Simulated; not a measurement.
## Nudged elastic band, with input and output: CH₇GeNSi (part 2 of 2)

Continued. System: CH₇GeNSi. Method: RKS PBE0-D4/def2-SVP. It belongs to a series of runs on one base structure; here: band between the two ends.

Geometry of the input (Å):
```
Si -1.0749  1.5072  -0.4502
N  -1.3621  -0.1964  -0.1643
C  -0.5686  -1.1332  0.1343
Ge 1.4051  -1.0335  0.4082
H  -1.5433  1.8090  -1.8325
H  -1.8947  2.2660  0.5365
H  0.3622  1.9246  -0.3179
H  -0.9982  -2.1500  0.2661
H  1.7346  -0.0520  1.5465
H  2.0957  -0.5582  -0.8823
H  1.9094  -2.4404  0.7760
```

Output, continued:
```
NEB iter  33: max|band force component| = 6.783e-2 eV/Å  barrier→ = 3.3481 eV  barrier← = 1.7899 eV  CI = image 3  Δτ_max = 0.0070 Å  (126 SCF iters)
the calculation of the forces begins
reference -67009.14911666 eV, -2462.5408096046 hartree; 33, 33 occupied and 80, 80 virtual orbitals, 1230 factors
1229 factors; integrals over basis functions are off by at most 8.8e-4 eV
mean field -67007.37550324 eV, -2462.4756305137 hartree, gradient 1.5e-5 eV, S^2 0.000000; 1 other end points of the search recorded, 0 dependent functions left out
the calculation of the forces begins
reference -67007.37553396 eV, -2462.4756316428 hartree; 33, 33 occupied and 80, 80 virtual orbitals, 1229 factors
NEB iter  34: max|band force component| = 2.827e-2 eV/Å  barrier→ = 3.3480 eV  barrier← = 1.7898 eV  CI = image 3  Δτ_max = 0.0000 Å  (254 SCF iters)
```

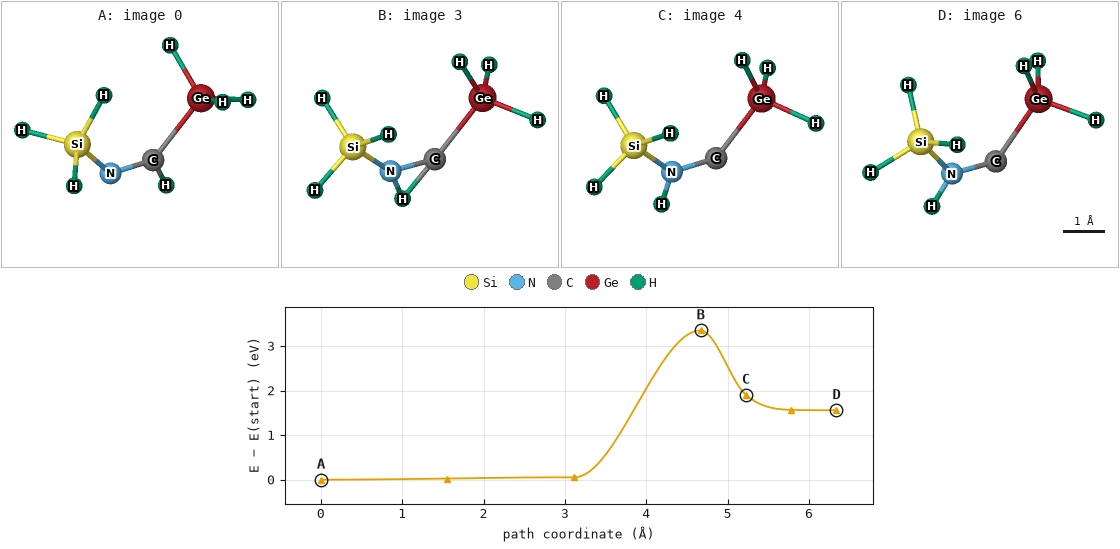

Fig. 1: Images of the last band (counted from 0; ball-and-stick, seen at a tilt) above the energy along the path; the line is a cubic interpolation that uses the forces. The highest image is number 3, 3.348 eV above the start and 1.790 eV above the end (the climbing image); the end lies 1.558 eV above the start. The path is 6.34 Å long. The band converged in 34 iterations.

```
Total energy: -67007.57620672 eV, -2462.4830062305 hartree
Atom 0 at    -1.207911     1.421607    -0.364606 Å, force    -0.001526    -0.002814     0.000139 eV/Å
Atom 1 at    -1.030113    -0.345945    -0.608940 Å, force     0.004869     0.001386    -0.001771 eV/Å
Atom 2 at    -0.166046    -1.311813    -0.329703 Å, force    -0.003413     0.003203     0.005441 eV/Å
Atom 3 at     1.556198    -1.051825     0.620634 Å, force    -0.000899    -0.000369     0.002005 eV/Å
Atom 4 at    -2.634278     1.737643    -0.643469 Å, force    -0.001307    -0.000889     0.003737 eV/Å
Atom 5 at    -0.864539     1.807593     1.037890 Å, force     0.003795     0.001441    -0.000990 eV/Å
Atom 6 at    -0.329465     2.149998    -1.327155 Å, force    -0.003833    -0.000775    -0.002559 eV/Å
Atom 7 at    -1.294636    -1.443281    -0.954863 Å, force     0.002122     0.000784    -0.006612 eV/Å
Atom 8 at     1.854704     0.444525     0.900751 Å, force     0.001134    -0.001006     0.000359 eV/Å
Atom 9 at     2.673309    -1.638191    -0.259056 Å, force    -0.000152    -0.000714     0.000163 eV/Å
Atom 10 at     1.508078    -1.827211     1.949018 Å, force    -0.000790    -0.000248     0.000087 eV/Å
Dipole moment:    -0.110102     0.243643    -0.006419 e Å
this run last wrote the band of iteration 34 to [file]; this run last wrote the band within `neb.f_tol` of iteration 29 to [file]
```

The last band as extended XYZ (Å, eV, eV/Å):
```
11
Properties=species:S:1:pos:R:3:forces:R:3 image=0 energy=-67010.92420
Si   -1.0749    1.5072   -0.4502    0.0001  -0.0014  -0.0010
N    -1.3621   -0.1964   -0.1643   -0.0015  -0.0001   0.0006
C    -0.5686   -1.1332    0.1343    0.0035   0.0020  -0.0006
Ge    1.4051   -1.0335    0.4082    0.0008   0.0006   0.0007
H    -1.5433    1.8090   -1.8325   -0.0003   0.0002   0.0001
H    -1.8947    2.2660    0.5365    0.0002   0.0006   0.0003
H     0.3622    1.9246   -0.3179   -0.0001   0.0001  -0.0005
H    -0.9982   -2.1500    0.2661   -0.0027  -0.0016   0.0001
H     1.7346   -0.0520    1.5465    0.0002  -0.0007   0.0004
H     2.0957   -0.5582   -0.8823   -0.0002   0.0005   0.0006
H     1.9094   -2.4404    0.7760   -0.0001  -0.0001  -0.0006
11
Properties=species:S:1:pos:R:3:forces:R:3 image=1 energy=-67010.89838
Si   -1.0918    1.5033   -0.4209    0.0055   0.0028  -0.0002
N    -1.3091   -0.2371   -0.3911   -0.0145  -0.0065   0.0000
C    -0.5052   -1.1699   -0.1097    0.0028   0.0062   0.0145
Ge    1.3917   -1.0157    0.4770    0.0048  -0.0021  -0.0066
H    -2.0430    2.0661   -1.4177    0.0073  -0.0001  -0.0120
H    -1.4236    2.0336    0.9352   -0.0134   0.0008   0.0007
H     0.2989    1.9277   -0.7921    0.0070  -0.0018   0.0122
H    -0.8866   -2.2132   -0.1610   -0.0020  -0.0011   0.0034
H     1.5767    0.2912    1.2678    0.0008  -0.0016  -0.0010
H     2.3360   -1.0184   -0.7386   -0.0012   0.0035  -0.0072
H     1.7213   -2.2244    1.3716    0.0029  -0.0001  -0.0038
11
Properties=species:S:1:pos:R:3:forces:R:3 image=2 energy=-67010.87258
Si   -1.1088    1.4996   -0.4636   -0.0079  -0.0166  -0.0091
N    -1.2069   -0.2472   -0.6220    0.0306   0.0188   0.0178
C    -0.4171   -1.1665   -0.2647   -0.0252  -0.0121   0.0031
Ge    1.3477   -1.0106    0.6386   -0.0008   0.0036  -0.0092
H    -2.4560    2.0685   -0.7395   -0.0024  -0.0034   0.0000
H    -0.6742    1.9435    0.8997    0.0022  -0.0016   0.0008
H    -0.1403    2.0153   -1.4801   -0.0062   0.0063  -0.0014
H    -0.7077   -2.2149   -0.4992   -0.0020   0.0093  -0.0134
H     1.4875    0.3618    1.3160    0.0034   0.0001   0.0000
H     2.4431   -1.1628   -0.4339    0.0068  -0.0089   0.0081
H     1.4980   -2.1436    1.6692    0.0015   0.0043   0.0033
11
Properties=species:S:1:pos:R:3:forces:R:3 image=3 energy=-67007.57618
Si   -1.2079    1.4216   -0.3646   -0.0015  -0.0028   0.0001
N    -1.0301   -0.3459   -0.6089    0.0049   0.0014  -0.0018
C    -0.1660   -1.3118   -0.3297   -0.0034   0.0032   0.0054
Ge    1.5562   -1.0518    0.6206   -0.0009  -0.0004   0.0020
H    -2.6343    1.7376   -0.6435   -0.0013  -0.0009   0.0037
H    -0.8645    1.8076    1.0379    0.0038   0.0014  -0.0010
H    -0.3295    2.1500   -1.3272   -0.0038  -0.0008  -0.0026
H    -1.2946   -1.4433   -0.9549    0.0021   0.0008  -0.0066
H     1.8547    0.4445    0.9008    0.0011  -0.0010   0.0004
H     2.6733   -1.6382   -0.2591   -0.0002  -0.0007   0.0002
H     1.5081   -1.8272    1.9490   -0.0008  -0.0002   0.0001
11
Properties=species:S:1:pos:R:3:forces:R:3 image=4 energy=-67009.02170
Si   -1.2035    1.3342   -0.3568    0.0474  -0.3070  -0.0557
N    -0.9627   -0.4864   -0.6223    0.2055  -0.5196   0.0225
C    -0.0361   -1.3628   -0.3091    0.4100  -0.2081   0.2002
Ge    1.5968   -1.0005    0.6382    0.1346   0.1945   0.1015
H    -2.6288    1.6793   -0.6436    0.0416  -0.1955  -0.0409
H    -0.8895    1.7075    1.0554    0.0280  -0.2334  -0.0784
H    -0.3254    2.1269   -1.2699    0.0116  -0.1874   0.0013
H    -1.6092   -1.1023   -1.1098   -1.1969   1.1584  -0.3730
H     1.9084    0.4779    0.9749    0.2387   0.1487   0.1556
H     2.7011   -1.5863   -0.2605    0.0399   0.0784   0.0454
H     1.5142   -1.8443    1.9238    0.0397   0.0710   0.0215
11
Properties=species:S:1:pos:R:3:forces:R:3 image=5 energy=-67009.35870
Si   -1.1095    1.2566   -0.3068    0.0127  -0.0119   0.0039
N    -1.0279   -0.5259   -0.6203   -0.0149  -0.0104  -0.0043
C    -0.1147   -1.4293   -0.3460   -0.0038  -0.0021  -0.0007
Ge    1.5465   -0.9332    0.5809   -0.0068   0.0095  -0.0084
H    -2.4975    1.6632   -0.6750    0.0124  -0.0047  -0.0074
H    -0.8463    1.5172    1.1330    0.0019  -0.0221   0.0068
H    -0.1183    1.9660   -1.1616    0.0218  -0.0197   0.0105
H    -1.8539   -0.9023   -1.1012   -0.0188   0.0204   0.0022
H     1.8836    0.5490    0.9273   -0.0041   0.0111  -0.0032
H     2.6798   -1.4812   -0.3045   -0.0006   0.0144  -0.0003
H     1.5234   -1.7371    1.8946    0.0002   0.0155   0.0007
11
Properties=species:S:1:pos:R:3:forces:R:3 image=6 energy=-67009.36601
Si   -1.0643    1.2505   -0.3102    0.0023  -0.0028   0.0044
N    -1.0809   -0.5411   -0.5629    0.0071   0.0014  -0.0112
C    -0.1824   -1.4572   -0.2790   -0.0085   0.0069  -0.0091
Ge    1.5151   -0.9301    0.5685    0.0125  -0.0004   0.0108
H    -2.3434    1.7551   -0.8902    0.0028  -0.0031   0.0034
H    -0.9949    1.5434    1.1470    0.0014  -0.0016  -0.0046
H     0.1054    1.8303   -1.0237   -0.0047  -0.0010   0.0013
H    -1.9302   -0.9034   -1.0129   -0.0004  -0.0019   0.0078
H     1.7797    0.5426    1.0084   -0.0005  -0.0027  -0.0034
H     2.6115   -1.3239   -0.4388   -0.0070   0.0009   0.0005
H     1.6497   -1.8230    1.8144   -0.0050   0.0043   0.0001
```

Summary:

- outcome: converged
- highest image above the start: 3.348 eV
- highest image above the end: 1.790 eV
- wall time: 4.7 min (CPU time 9 min)
- peak memory: 0.3 GiB

Remarks:

Whether the highest image is a saddle point, and of what order, was not checked.

Hardware: 2 threads of Intel Xeon 6975P-C (Granite Rapids). The host was shared with other jobs. The program was a development build.
